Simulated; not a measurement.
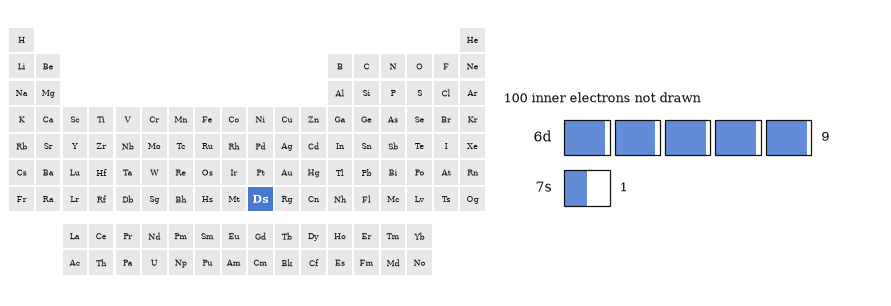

*Left, the place of darmstadtium in the periodic table; right, the outer shells as the input fills them: a box for each of the 2l + 1 orbitals, shaded by the share of the shell that is filled, with the electron count at the right.*

**Run report: Ds, atomic calculation**

System: the neutral darmstadtium atom in the configuration [Rn] 5f14 6d9 7s1 (high spin).
Method: scalar-relativistic Kohn-Sham, LDA (Slater exchange, Perdew-Wang correlation), spin-polarised, spherical densities, point nucleus (the in-house radial solver).

## The input
```
Z 110
configuration [Rn] 5f14 6d9 7s1
relativity scalar-relativistic
functional lda,pw
spin polarised
nucleus point
c 137.035999084
history 20
max_iterations 57
```

Energies in input and log are in hartree, lengths in bohr.

Hardware: 1 thread of Arm Neoverse N1, 69 GiB of memory available, shared host.

The run was one of a batch that the task file lists, launched with:
```bash
python <driver script> task.json out
```

## Output
```
1s      1   1.0000       -6765.40271676
2s      1   1.0000       -1365.15246493
2p      1   3.0000       -1031.76719158
3s      1   1.0000        -363.54856718
3p      1   3.0000        -274.56858542
3d      1   5.0000        -219.91595343
4s      1   1.0000        -102.49461586
4p      1   3.0000         -73.76020973
4d      1   5.0000         -52.96790886
4f      1   7.0000         -33.34781822
5s      1   1.0000         -25.92859577
5p      1   3.0000         -16.41653961
5d      1   5.0000          -8.91616178
5f      1   7.0000          -2.05013190
6s      1   1.0000          -4.40840627
6p      1   3.0000          -1.95351962
6d      1   5.0000          -0.23053993
7s      1   1.0000          -0.32163459
1s      2   1.0000       -6765.40199498
2s      2   1.0000       -1365.15113013
2p      2   3.0000       -1031.76595857
3s      2   1.0000        -363.54776290
3p      2   3.0000        -274.56778820
3d      2   5.0000        -219.91491819
4s      2   1.0000        -102.49333319
4p      2   3.0000         -73.75891033
4d      2   5.0000         -52.96646177
4f      2   7.0000         -33.34644963
5s      2   1.0000         -25.92604880
5p      2   3.0000         -16.41393499
5d      2   5.0000          -8.91311453
5f      2   7.0000          -2.04477626
6s      2   1.0000          -4.39865826
6p      2   3.0000          -1.93565389
6d      2   4.0000          -0.20139067
7s      2   0.0000          -0.29062462
Etot -44780.00440433716
Ekin 59283.17671577446
Encl -119453.25295448797
Eh 16029.91353498666
Exc -639.8417006103135
err 1.26868681241674e-08
it 19
```

## Outcome

- outcome: converged
- total energy: −44780.0044 hartree
- kinetic energy: 59283.1767 hartree
- electron–nucleus energy: −119453.2530 hartree
- Hartree energy: 16029.9135 hartree
- exchange–correlation energy: −639.841701 hartree
- radius at density 0.001 e/bohr³: 4.43 bohr
- SCF iterations: 19
- wall time: 0.61 s

## What is odd here

A numerical setting was moved from its usual value: mixing history nhist = 20. The program ran to the end, and its total energy equals that of the same run with the usual input (−44780.00440 hartree) within 10⁻⁵ hartree, so the oddity leaves no trace in it.
